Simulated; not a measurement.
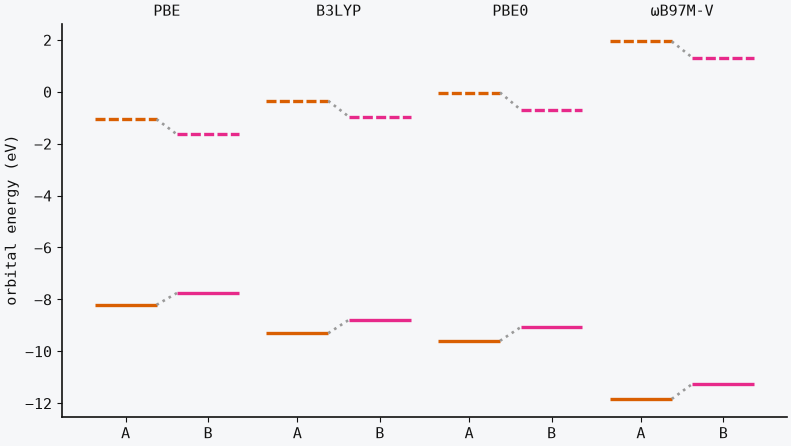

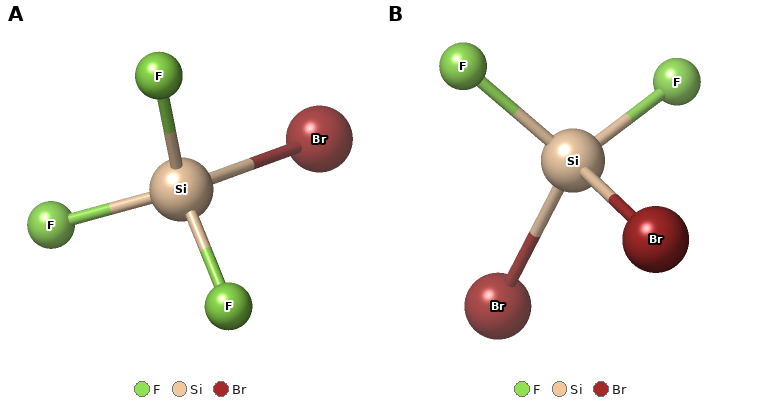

One change: A, SiBrF₃ (SMILES F[Si](F)(F)Br), becomes B, SiBr₂F₂ (SMILES F[Si](F)(Br)Br). F on Si is replaced by Br. HOMO (solid) and LUMO (dashed) computed in def2-TZVPP at PBE0-D4/def2-TZVP geometries, both minima by their frequencies, gas phase. Empty levels above zero depend strongly on the basis.

### What does the change do to HOMO and LUMO?

PBE: the HOMO rises by 0.46 eV, the LUMO falls by 0.59 eV, and the separation goes from 7.16 to 6.10 eV. B3LYP: the HOMO rises by 0.51 eV, the LUMO falls by 0.61 eV, and the separation goes from 8.95 to 7.83 eV. PBE0: the HOMO rises by 0.52 eV, the LUMO falls by 0.66 eV, and the separation goes from 9.57 to 8.38 eV. ωB97M-V: the HOMO rises by 0.58 eV, the LUMO falls by 0.62 eV, and the separation goes from 13.78 to 12.57 eV.

### Do the functionals agree on the effect?

They agree on the direction for both levels; the HOMO shift lies between 0.46 and 0.58 eV and the LUMO shift between −0.66 and −0.59 eV, while the separations themselves differ by up to 6.6 eV between functionals.
